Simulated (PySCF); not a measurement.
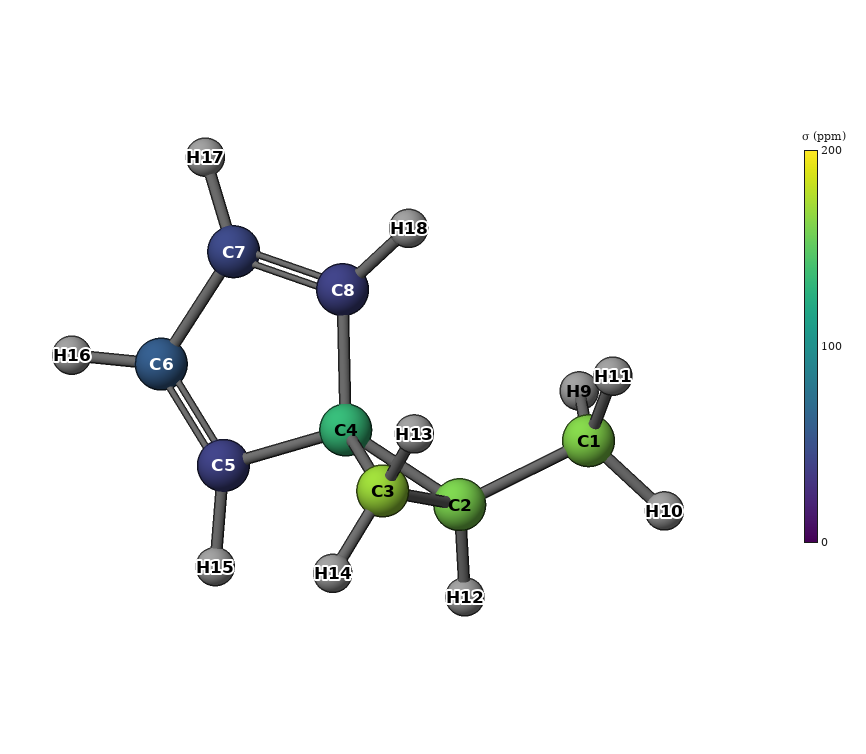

Atoms are coloured by their isotropic NMR shieldings (C only, the others grey). Geometry: a frame of a GFN2-xTB molecular-dynamics simulation, not a minimum. Method: GIAO PBE0/pcSseg-1 NMR shielding, non-relativistic, gas phase (PySCF 2.14.0).

Give the isotropic NMR shieldings of the C atoms atom by atom.

```
atom  σ (ppm)
  C1    163.0
  C2    160.6
  C3    170.6
  C4    134.2
  C5     40.5
  C6     58.6
  C7     45.0
  C8     39.9
```

Cost: the PBE0/pcSseg-1 NMR shielding run behind this (18 atoms in its input) took 99 s of wall time on one thread (processor not recorded).
